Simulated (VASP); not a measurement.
# CoSi: structure and properties in VASP, part 4 of 12

Wanted: the relaxed cell of CoSi and its properties. The start is a computed cell from the Materials Project.

VASP 6.6.1; PBE with D3(BJ), DFT+U (Co d 3 eV), spin-polarised from a ferromagnetic start; plane waves and PAW (Co, Si).

Still holding for the runs below: A U on the itinerant d states of such a compound is hard to justify; it moves the bands at the Fermi level.

So far. Step 2 (Relaxing cell and atoms (PBE + D3(BJ) + U)): It ends with a largest force of 0.005 eV/Å and a pressure of 0.07 GPa. Step 3 (Second relaxation): It ends with a largest force of 0.005 eV/Å and a pressure of -0.03 GPa. The volume moved by under 0.01 %: the run met its threshold at the first step.

## (4) Single point with fields (PBE + D3(BJ) + U)

A single point on the relaxed cell gives a clean self-consistent state, with density, ELF and potential written out.

INCAR reads:

```
SYSTEM = CoSi
PREC = Accurate
ENCUT = 400
EDIFF = 1E-06
NELM = 100
ISMEAR = 0
SIGMA = 0.05
LREAL = .FALSE.
ALGO = Normal
GGA = PE
IVDW = 12
NBANDS = 43
ISPIN = 2
MAGMOM = 2 2 2 2 0 0 0 0
LDAU = .TRUE.
LDAUTYPE = 2
LDAUL = 2 -1
LDAUU = 3 0
LDAUJ = 0 0
LDAUPRINT = 1
LASPH = .TRUE.
LMAXMIX = 4
LORBIT = 11
LWAVE = .FALSE.
LCHARG = .TRUE.
ISIF = 2
LELF = .TRUE.
LVHAR = .TRUE.
```

POSCAR reads:

```
CoSi
1.0
    4.3353836542      0.0000000000      0.0000000000
    0.0000000000      4.3353836542      0.0000000000
    0.0000000000      0.0000000000      4.3353836542
Co Si
4 4
Direct
    0.8542424464      0.6457575536      0.3542424464
    0.6457575536      0.3542424464      0.8542424464
    0.3542424464      0.8542424464      0.6457575536
    0.1457575536      0.1457575536      0.1457575536
    0.1565623114      0.3434376886      0.6565623114
    0.3434376886      0.6565623114      0.1565623114
    0.6565623114      0.1565623114      0.3434376886
    0.8434376886      0.8434376886      0.8434376886
```

KPOINTS reads:

```
Automatic mesh
0
Gamma
6 6 6
0 0 0
```

The projector-augmented-wave data sets are Co and Si (PBE family, release 64).

Command:

```sh
$ mpirun -np 4 vasp_std
```

Log:

```text
[banner, memory and clock lines left out]
running    4 mpi-ranks, on    1 nodes
 distrk:  each k-point on    4 cores,    1 groups
 distr:  one band on    1 cores,    4 groups

 POSCAR found type information on POSCAR CoSi
 POSCAR found :  2 types and       8 ions
 LDA part: xc-table for (Slater+PW92), standard interpolation
|                                                                             |
|           W    W    AA    RRRRR   N    N  II  N    N   GGGG   !!!           |
|           W    W   A  A   R    R  NN   N  II  NN   N  G    G  !!!           |
|           W    W  A    A  R    R  N N  N  II  N N  N  G       !!!           |
|           W WW W  AAAAAA  RRRRR   N  N N  II  N  N N  G  GGG   !            |
|           WW  WW  A    A  R   R   N   NN  II  N   NN  G    G                |
|           W    W  A    A  R    R  N    N  II  N    N   GGGG   !!!           |
|                                                                             |
|     The number of bands has been changed from the values supplied in        |
|     The orbitals not found in the WAVECAR file will be initialized with     |
|     random numbers, which is usually adequate. For correlated               |
|     calculations, however, you should redo the groundstate calculation.     |
|     I found NBANDS = 43. Now, NBANDS = 44.                                  |
|                                                                             |

 POSCAR, INCAR and KPOINTS ok, starting setup
 FFT: planning ... GRIDC
 FFT: planning ... GRID_SOFT
 FFT: planning ... GRID
 WAVECAR not read
 entering main loop
       N       E                     dE             d eps       ncg     rms          rms(c)
DAV:   1     0.332967497830E+03    0.33297E+03   -0.17869E+04  4224   0.114E+03
DAV:   2    -0.176638379169E+02   -0.35063E+03   -0.32378E+03  4248   0.284E+02
DAV:   3    -0.458700100824E+02   -0.28206E+02   -0.26484E+02  4732   0.951E+01
DAV:   4    -0.466518630782E+02   -0.78185E+00   -0.77730E+00  4948   0.156E+01
DAV:   5    -0.466767479630E+02   -0.24885E-01   -0.24877E-01  5344   0.248E+00    0.311E+01
DAV:   6    -0.510036758169E+02   -0.43269E+01   -0.41837E+01  5056   0.980E+01    0.231E+01
DAV:   7    -0.438113903747E+02    0.71923E+01   -0.23307E+01  4864   0.737E+01    0.812E+00
DAV:   8    -0.438736538627E+02   -0.62263E-01   -0.14914E+00  5360   0.658E+00    0.365E+00
DAV:   9    -0.439636294927E+02   -0.89976E-01   -0.14153E-01  6440   0.413E+00    0.166E+00
DAV:  10    -0.439910825192E+02   -0.27453E-01   -0.62171E-02  6032   0.213E+00    0.761E-01
DAV:  11    -0.439955251023E+02   -0.44426E-02   -0.18788E-02  5532   0.104E+00    0.292E-01
DAV:  12    -0.439964459368E+02   -0.92083E-03   -0.44003E-03  4632   0.569E-01    0.161E-01
DAV:  13    -0.439966912264E+02   -0.24529E-03   -0.31950E-04  5644   0.186E-01    0.458E-02
DAV:  14    -0.439967309287E+02   -0.39702E-04   -0.12097E-04  5024   0.973E-02    0.215E-02
DAV:  15    -0.439967370498E+02   -0.61211E-05   -0.11925E-05  4576   0.230E-02    0.873E-03
DAV:  16    -0.439967375384E+02   -0.48855E-06   -0.28787E-06  3168   0.129E-02
   1 F= -.48207271E+02 E0= -.48206580E+02  d E =-.138177E-02  mag=     0.0006
```

Wall time 38 s (4 MPI ranks of AMD EPYC 7R43, shared host); peak memory 0.51 GiB; 2.5 min of CPU time.

From OUTCAR (step 4):

```text
 Found     24 irreducible k-points:

   k-points           NKPTS =     24   k-points in BZ     NKDIM =     24   number of bands    NBANDS=     44

   NELECT =      52.0000    total number of electrons

atom =   1  type =  1  l = 2

 onsite density matrix

spin component  1

  0.7671  0.0150 -0.0108 -0.0150  0.0049
  0.0150  0.7671  0.0011 -0.0150 -0.0118
 -0.0108  0.0011  0.7998 -0.0097  0.0000
 -0.0150 -0.0150 -0.0097  0.7671 -0.0069
  0.0049 -0.0118  0.0000 -0.0069  0.7998

spin component  2

  0.7670  0.0151 -0.0108 -0.0151  0.0049
  0.0151  0.7670  0.0011 -0.0151 -0.0118
 -0.0108  0.0011  0.7997 -0.0097  0.0000
 -0.0151 -0.0151 -0.0097  0.7670 -0.0069
  0.0049 -0.0118  0.0000 -0.0069  0.7997

 occupancies and eigenvectors

  o =  0.7478  v =  0.0000  0.0000  0.0000  0.0000  0.0000  0.1452  0.5964  0.1558  0.7416  0.2212      0.0000  0.0000  0.0000  0.0000  0.0000  0.0000  0.0000  0.0000  0.0000  0.0000
  o =  0.7478  v =  0.0000  0.0000  0.0000  0.0000  0.0000  0.7725 -0.5120  0.2212  0.2605 -0.1558      0.0000  0.0000  0.0000  0.0000  0.0000  0.0000  0.0000  0.0000  0.0000  0.0000
  o =  0.7480  v =  0.7725 -0.2598  0.2620  0.5127 -0.0649  0.0000  0.0000  0.0000  0.0000  0.0000      0.0000  0.0000  0.0000  0.0000  0.0000  0.0000  0.0000  0.0000  0.0000  0.0000
  o =  0.7480  v = -0.1460  0.7420  0.0649  0.5960  0.2620  0.0000  0.0000  0.0000  0.0000  0.0000      0.0000  0.0000  0.0000  0.0000  0.0000  0.0000  0.0000  0.0000  0.0000  0.0000
  o =  0.7971  v =  0.0000  0.0000  0.0000  0.0000  0.0000  0.5774  0.5774  0.0000 -0.5774  0.0000      0.0000  0.0000  0.0000  0.0000  0.0000  0.0000  0.0000  0.0000  0.0000  0.0000
  o =  0.7972  v = -0.5774 -0.5774 -0.0000  0.5774 -0.0000  0.0000  0.0000  0.0000  0.0000  0.0000      0.0000  0.0000  0.0000  0.0000  0.0000  0.0000  0.0000  0.0000  0.0000  0.0000
  o =  0.8038  v =  0.0000  0.0000  0.0000  0.0000  0.0000 -0.2153  0.0649  0.9431 -0.1504 -0.1935      0.0000  0.0000  0.0000  0.0000  0.0000  0.0000  0.0000  0.0000  0.0000  0.0000
  o =  0.8038  v =  0.0000  0.0000  0.0000  0.0000  0.0000  0.0494 -0.2111  0.1935 -0.1618  0.9431      0.0000  0.0000  0.0000  0.0000  0.0000  0.0000  0.0000  0.0000  0.0000  0.0000
  o =  0.8038  v =  0.2204 -0.1102 -0.8753  0.1102  0.4012  0.0000  0.0000  0.0000  0.0000  0.0000      0.0000  0.0000  0.0000  0.0000  0.0000  0.0000  0.0000  0.0000  0.0000  0.0000
  o =  0.8038  v =  0.0000 -0.1909  0.4012 -0.1909  0.8753  0.0000  0.0000  0.0000  0.0000  0.0000      0.0000  0.0000  0.0000  0.0000  0.0000  0.0000  0.0000  0.0000  0.0000  0.0000

atom =   2  type =  1  l = 2

 onsite density matrix

spin component  1

  0.7671 -0.0150 -0.0108  0.0150  0.0049
 -0.0150  0.7671 -0.0011 -0.0150  0.0118
 -0.0108 -0.0011  0.7998  0.0097  0.0000
  0.0150 -0.0150  0.0097  0.7671  0.0069
  0.0049  0.0118  0.0000  0.0069  0.7998

spin component  2

  0.7670 -0.0151 -0.0108  0.0151  0.0049
 -0.0151  0.7670 -0.0011 -0.0151  0.0118
 -0.0108 -0.0011  0.7997  0.0097  0.0000
  0.0151 -0.0151  0.0097  0.7670  0.0069
  0.0049  0.0118  0.0000  0.0069  0.7997

 occupancies and eigenvectors

  o =  0.7478  v =  0.0000  0.0000  0.0000  0.0000  0.0000  0.7821  0.4592  0.2336 -0.3229 -0.1363      0.0000  0.0000  0.0000  0.0000  0.0000  0.0000  0.0000  0.0000  0.0000  0.0000
  o =  0.7478  v =  0.0000  0.0000  0.0000  0.0000  0.0000  0.0787 -0.6379  0.1363 -0.7167  0.2336      0.0000  0.0000  0.0000  0.0000  0.0000  0.0000  0.0000  0.0000  0.0000  0.0000
  o =  0.7480  v =  0.0909 -0.6308  0.1401 -0.7218  0.2307  0.0000  0.0000  0.0000  0.0000  0.0000      0.0000  0.0000  0.0000  0.0000  0.0000  0.0000  0.0000  0.0000  0.0000  0.0000
  o =  0.7480  v =  0.7809  0.4692  0.2307 -0.3117 -0.1401  0.0000  0.0000  0.0000  0.0000  0.0000      0.0000  0.0000  0.0000  0.0000  0.0000  0.0000  0.0000  0.0000  0.0000  0.0000
  o =  0.7971  v =  0.0000  0.0000  0.0000  0.0000  0.0000  0.5774 -0.5774  0.0000  0.5774 -0.0000      0.0000  0.0000  0.0000  0.0000  0.0000  0.0000  0.0000  0.0000  0.0000  0.0000
  o =  0.7972  v = -0.5774  0.5774 -0.0000 -0.5774  0.0000  0.0000  0.0000  0.0000  0.0000  0.0000      0.0000  0.0000  0.0000  0.0000  0.0000  0.0000  0.0000  0.0000  0.0000  0.0000
  o =  0.8038  v =  0.0000  0.0000  0.0000  0.0000  0.0000 -0.2209 -0.1104  0.8759  0.1104 -0.3995      0.0000  0.0000  0.0000  0.0000  0.0000  0.0000  0.0000  0.0000  0.0000  0.0000
  o =  0.8038  v =  0.0000  0.0000  0.0000  0.0000  0.0000  0.0000  0.1913  0.3995  0.1913  0.8759      0.0000  0.0000  0.0000  0.0000  0.0000  0.0000  0.0000  0.0000  0.0000  0.0000
  o =  0.8038  v = -0.1278 -0.2194  0.1808 -0.0916 -0.9457  0.0000  0.0000  0.0000  0.0000  0.0000      0.0000  0.0000  0.0000  0.0000  0.0000  0.0000  0.0000  0.0000  0.0000  0.0000
  o =  0.8038  v =  0.1796 -0.0209 -0.9457 -0.2005 -0.1808  0.0000  0.0000  0.0000  0.0000  0.0000      0.0000  0.0000  0.0000  0.0000  0.0000  0.0000  0.0000  0.0000  0.0000  0.0000

atom =   3  type =  1  l = 2

 onsite density matrix

spin component  1

  0.7671 -0.0150  0.0108 -0.0150 -0.0049
 -0.0150  0.7671  0.0011  0.0150 -0.0118
  0.0108  0.0011  0.7998  0.0097  0.0000
 -0.0150  0.0150  0.0097  0.7671  0.0069
 -0.0049 -0.0118  0.0000  0.0069  0.7998

spin component  2

  0.7670 -0.0151  0.0108 -0.0151 -0.0049
 -0.0151  0.7670  0.0011  0.0151 -0.0118
  0.0108  0.0011  0.7997  0.0097  0.0000
[...]
o =  0.8038  v = -0.1992 -0.0178 -0.9628 -0.1813 -0.0124  0.0000  0.0000  0.0000  0.0000  0.0000      0.0000  0.0000  0.0000  0.0000  0.0000  0.0000  0.0000  0.0000  0.0000  0.0000

atom =   4  type =  1  l = 2

 onsite density matrix

spin component  1

  0.7671  0.0150  0.0108  0.0150 -0.0049
  0.0150  0.7671 -0.0011  0.0150  0.0118
  0.0108 -0.0011  0.7998 -0.0097  0.0000
  0.0150  0.0150 -0.0097  0.7671 -0.0069
 -0.0049  0.0118  0.0000 -0.0069  0.7998

spin component  2

  0.7670  0.0151  0.0108  0.0151 -0.0049
  0.0151  0.7670 -0.0011  0.0151  0.0118
  0.0108 -0.0011  0.7997 -0.0097  0.0000
  0.0151  0.0151 -0.0097  0.7670 -0.0069
 -0.0049  0.0118  0.0000 -0.0069  0.7997

 occupancies and eigenvectors

  o =  0.7478  v =  0.0000  0.0000  0.0000  0.0000  0.0000  0.6844 -0.6770 -0.1591 -0.0075  0.2188      0.0000  0.0000  0.0000  0.0000  0.0000  0.0000  0.0000  0.0000  0.0000  0.0000
  o =  0.7478  v =  0.0000  0.0000  0.0000  0.0000  0.0000  0.3865  0.3995 -0.2188 -0.7860 -0.1591      0.0000  0.0000  0.0000  0.0000  0.0000  0.0000  0.0000  0.0000  0.0000  0.0000
  o =  0.7480  v = -0.1227  0.7339 -0.0728 -0.6112 -0.2599  0.0000  0.0000  0.0000  0.0000  0.0000      0.0000  0.0000  0.0000  0.0000  0.0000  0.0000  0.0000  0.0000  0.0000  0.0000
  o =  0.7480  v =  0.7765 -0.2820 -0.2599 -0.4945  0.0728  0.0000  0.0000  0.0000  0.0000  0.0000      0.0000  0.0000  0.0000  0.0000  0.0000  0.0000  0.0000  0.0000  0.0000  0.0000
  o =  0.7971  v =  0.0000  0.0000  0.0000  0.0000  0.0000 -0.5774 -0.5774 -0.0000 -0.5774  0.0000      0.0000  0.0000  0.0000  0.0000  0.0000  0.0000  0.0000  0.0000  0.0000  0.0000
  o =  0.7972  v = -0.5774 -0.5774  0.0000 -0.5774 -0.0000  0.0000  0.0000  0.0000  0.0000  0.0000      0.0000  0.0000  0.0000  0.0000  0.0000  0.0000  0.0000  0.0000  0.0000  0.0000
  o =  0.8038  v =  0.0000  0.0000  0.0000  0.0000  0.0000  0.0000  0.1913  0.3995 -0.1913  0.8759      0.0000  0.0000  0.0000  0.0000  0.0000  0.0000  0.0000  0.0000  0.0000  0.0000
  o =  0.8038  v =  0.0000  0.0000  0.0000  0.0000  0.0000  0.2209 -0.1104  0.8759 -0.1104 -0.3995      0.0000  0.0000  0.0000  0.0000  0.0000  0.0000  0.0000  0.0000  0.0000  0.0000
  o =  0.8038  v =  0.0000  0.1909  0.4012 -0.1909  0.8753  0.0000  0.0000  0.0000  0.0000  0.0000      0.0000  0.0000  0.0000  0.0000  0.0000  0.0000  0.0000  0.0000  0.0000  0.0000
  o =  0.8038  v =  0.2204 -0.1102  0.8753 -0.1102 -0.4012  0.0000  0.0000  0.0000  0.0000  0.0000      0.0000  0.0000  0.0000  0.0000  0.0000  0.0000  0.0000  0.0000  0.0000  0.0000

 E-fermi :  12.8554

 spin component 1
 k-point     1 :       0.0000    0.0000    0.0000
  band No.  band energies     occupation
    ...
     23      11.8380      1.00000
     24      11.8380      1.00000
     25      12.8081      0.90946
     26      12.8081      0.90946
     27      12.8081      0.90946
     28      15.6819      0.00000
     29      15.6819      0.00000
     30      15.6819      0.00000
     31      16.0864      0.00000
     32      16.0864      0.00000
    ...

 k-point     2 :       0.1667    0.0000    0.0000
  band No.  band energies     occupation
    ...
     22      11.7866      1.00000
     23      11.8589      1.00000
     24      12.0237      1.00000
     25      12.5593      1.00000
     26      12.7279      0.99984
     27      13.3379      0.00000
     28      14.9838      0.00000
     29      15.1105      0.00000
     30      15.3732      0.00000
     31      15.6044      0.00000
    ...

 k-point     3 :       0.3333    0.0000    0.0000
  band No.  band energies     occupation
    ...
     22      11.6619      1.00000
     23      11.9349      1.00000
     24      12.0725      1.00000
     25      12.3908      1.00000
     26      12.5102      1.00000
     27      13.8492      0.00000
     28      14.4206      0.00000
     29      14.6267      0.00000
     30      14.7995      0.00000
     31      16.1134      0.00000
    ...

 k-point     4 :       0.5000    0.0000    0.0000
  band No.  band energies     occupation
    ...
     22      11.5469      1.00000
     23      12.0582      1.00000
     24      12.0582      1.00000
     25      12.3044      1.00000
     26      12.3044      1.00000
     27      13.9793      0.00000
     28      13.9793      0.00000
     29      14.5695      0.00000
     30      14.5695      0.00000
     31      17.4831      0.00000
    ...

 Edisp (eV)   -4.21053

  Total      -0.01252    -0.01252    -0.01252     0.00000    -0.00000     0.00000
  in kB      -0.24620    -0.24620    -0.24620     0.00000    -0.00000     0.00000
  external pressure =       -0.25 kB  Pullay stress =        0.00 kB

 POSITION                                       TOTAL-FORCE (eV/Angst)
 -----------------------------------------------------------------------------------
      3.70347      2.79961      1.53578        -0.002789      0.002789     -0.002789
      2.79961      1.53578      3.70347         0.002789     -0.002789     -0.002789
      1.53578      3.70347      2.79961        -0.002789     -0.002789      0.002789
      0.63191      0.63191      0.63191         0.002789      0.002789      0.002789
      0.67876      1.48893      2.84645        -0.002504      0.002504     -0.002504
      1.48893      2.84645      0.67876         0.002504     -0.002504     -0.002504
      2.84645      0.67876      1.48893        -0.002504     -0.002504      0.002504
      3.65663      3.65663      3.65663         0.002504      0.002504      0.002504
 -----------------------------------------------------------------------------------
    total drift:                                0.000000      0.000000      0.000000

  FREE ENERGIE OF THE ION-ELECTRON SYSTEM (eV)
  ---------------------------------------------------
  free  energy   TOTEN  =       -48.2072711661 eV

  energy  without entropy=      -48.2058893947  energy(sigma->0) =      -48.20658028

 magnetization (x)
# of ion       s       p       d       tot
------------------------------------------
    1       -0.000  -0.000   0.000   0.000
    2       -0.000  -0.000   0.000   0.000
    3       -0.000  -0.000   0.000   0.000
    4       -0.000  -0.000   0.000   0.000
    5       -0.000  -0.000   0.000  -0.000
    6       -0.000  -0.000   0.000  -0.000
    7       -0.000  -0.000   0.000  -0.000
    8       -0.000  -0.000   0.000  -0.000
--------------------------------------------------
tot         -0.000  -0.000   0.001   0.000

[... 10 parts as in an earlier step ...]

[... 8 further parts left out ...]
```

With spin, VASP writes an ELF for each channel.

This step gave:

```yaml
scf_cycles: 16
bands: 44
pressure: -0.02462 GPa
```

Valence electrons inside each PAW sphere by angular momentum. Sphere charges, by row:

```csv
atom,s (e),p (e),d (e),tot (e)
Co1,0.457,0.669,7.758,8.884
Co2,0.457,0.669,7.758,8.884
Co3,0.457,0.669,7.758,8.884
Co4,0.457,0.669,7.758,8.884
Si5,0.724,0.915,0,1.639
Si6,0.724,0.915,0,1.639
Si7,0.724,0.915,0,1.639
Si8,0.724,0.915,0,1.639
```

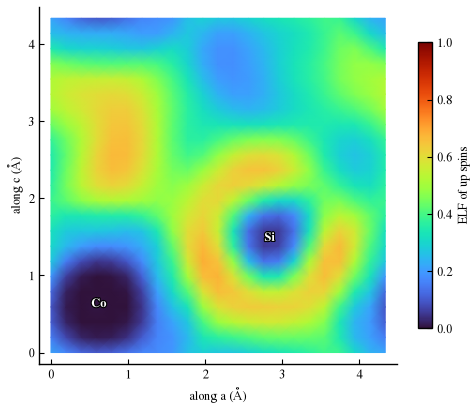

ELF of up spins in the ac plane at fractional y = 0.146, with atoms of Co and Si within 0.2 Å of it. It is the smooth field of the valence electrons, not physical close to the nuclei.

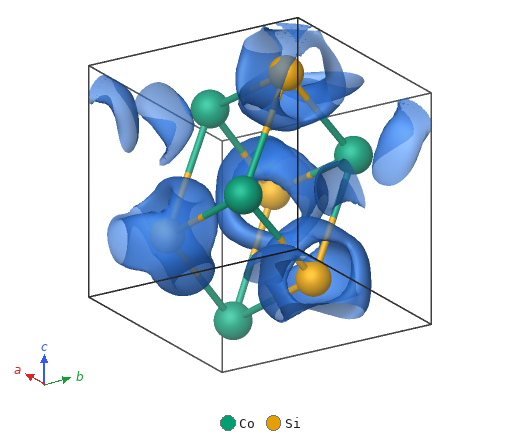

Surface of ELF of up spins = 0.61.

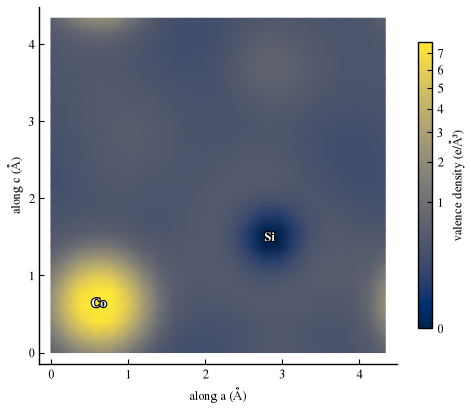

Valence density in the ac plane at fractional y = 0.146, with atoms of Co and Si within 0.2 Å of it. It is the smooth field of the valence electrons, not physical close to the nuclei. The colour scale is stretched toward low values.

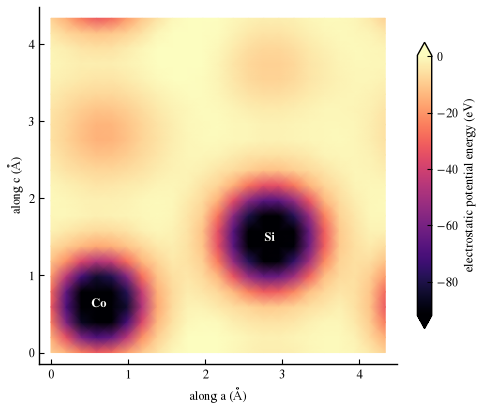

Electrostatic potential energy in the ac plane at fractional y = 0.146, with atoms of Co and Si within 0.2 Å of it. With pseudopotentials it is smooth inside the atoms' cores, unlike the true potential.

In this run the pressure is -0.02 GPa, small enough to go on.

(Part 4 of 12 ends here.)

[Lines on the potential files, build, host, timing and source positions are cut from VASP's logs without a mark.]

[Logs are printed without paths, hosts, clocks, repeated set-up lines and the standing remarks that a program may print on its own settings, such as how far it seeks lower states.]

[Hosts, paths, dates, database ids (printed as entryN), source tags and the programs' standing remarks are cut or masked in the printed files.]

[A measured line is paired with the nearest computed mode of its activity, which favours agreement.]

[In band tables of VASP the shares of atoms and orbitals are scaled to a sum of 1 inside the atoms' spheres.]
